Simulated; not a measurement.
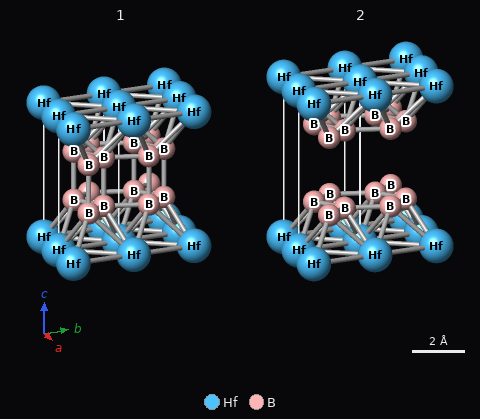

Two geometries of solid HfB$_{4}$ (a generated structure, set up in P6/mmm) (coarse preliminary run), drawn at one scale. One is the start of a relaxation, the other its converged end. Style: ball-and-stick. Shown: the cell of the calculation, repeated 2 × 2 × 1 with one cell outlined, slightly off an axis.

Theory: DFT PBE+D3(BJ), scalar-relativistic, plane waves, PAW. Set-up: plane-wave cutoff 420 eV; k-point mesh 6 × 6 × 4; occupations gaussian; smearing width 0.1 eV; no spin polarisation; cell and atoms relaxed; force threshold 0.04 eV/Å; at most 70 steps.

Which geometry has the lower energy?

Answer. Structure 1 is the relaxed one. The largest moves relative to the cell, 0.33 Å, are those of B atoms. Hf stays in place. The volume changes by −18.5 %, with a = b 3.138 → 3.092 Å (−1.5 %), c 6.299 → 5.286 Å (−16.1 %). Among the contacts that change: B–B 3.060 → 1.908 Å, Hf–Hf 3.138 → 3.092 Å, B–Hf 2.430 → 2.458 Å, B–B 1.812 → 1.785 Å. Bond angles that change, for instance: Hf–B–Hf 80.4° → 78.0°. The space group stays P6/mmm (No. 191). After 7 accepted moves (10 points after the start) the energy has fallen by 362 meV per atom. The largest force component goes from 0.69 to 0.00036 eV/Å. Pressure: −5.57 GPa at the start and −0.03 GPa at the end. The line search rejected the trial step at point 4 of the run, counted from 0. At 2 points the geometry stayed and the basis and grid were re-selected for the new cell (energy shift of 1.0 meV per atom at most each time).

The PBE+D3(BJ) cell relaxation behind this (5 atoms in its input) took 18 s of wall time on one thread of Intel Xeon Platinum 8375C (Ice Lake), with a peak memory of 0.41 GiB. Launch command: `dft run input.yaml --threads 1 --pin off --max-ram 2048MiB --backend cpu --events-out ev --progress --plain --runs-dir out`. The host was shared, so the time is rough. The program was a development build.
